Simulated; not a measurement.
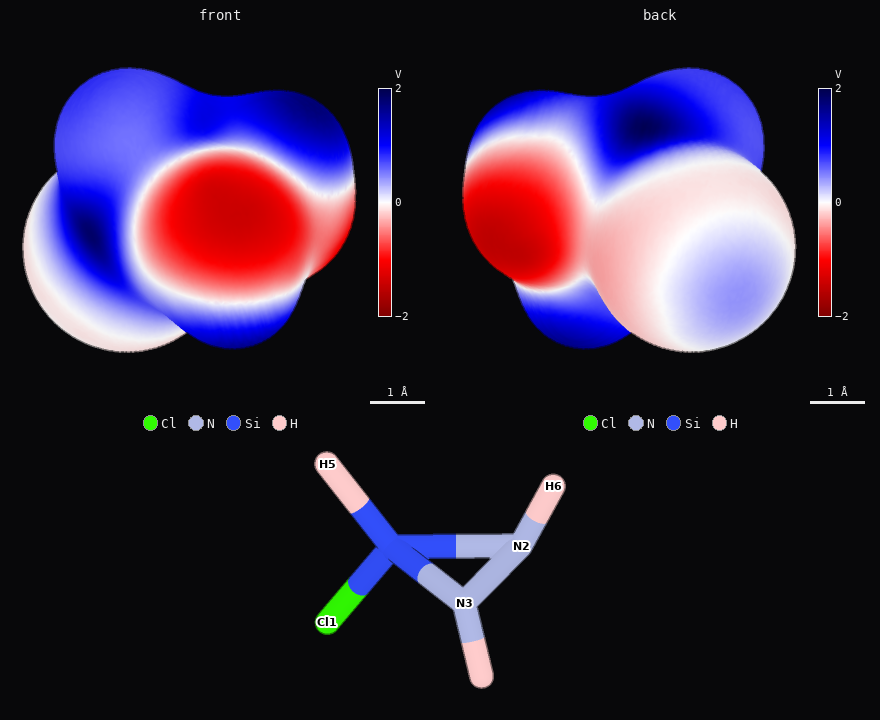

ClH3N2Si (SMILES Cl[SiH]1NN1). The molecular electrostatic potential painted on the density surface at 0.002 e/bohr³, seen from the front and from behind; the colour scale runs from red (negative) to blue (positive). The bare structure is drawn below in the same view.

Geometry: B3LYP/6-31G*.

Computed with isolated molecule in a Gaussian basis; Kohn-Sham density functional theory, functional PBE0.

```xyz
7

Cl   -0.7943   -1.4401    1.1608
N     0.6239    0.1053   -1.2845
N     1.1699   -1.3684   -1.5355
Si    0.8809   -0.8977    0.1023
H     2.0292   -0.8135    1.0185
H     1.3938    0.7199   -1.5534
H     0.4035   -1.8419   -2.0153
```

> Describe the electrostatic potential map.

The most negative region (about −1.5 V) lies over N2, the most positive (about +1.8 V) over Si4. Cl1 shows a σ-hole: about +0.4 V at the tip opposite its bond, against about −0.1 V on its flanks. N2 is a likely acceptor of a hydrogen bond.

> How polar is the molecule by this calculation?

Its dipole moment is 1.16 D.

Time and hardware: the run behind this (7 atoms in its input) needed 19 s (wall time) on one thread of Arm Neoverse N1. Command: `dft run input.yaml --threads 1 --pin off --max-ram 2610MiB --events-out events.jsonl --progress --plain --runs-dir runs`. The host was shared with other jobs. The program was a development build.
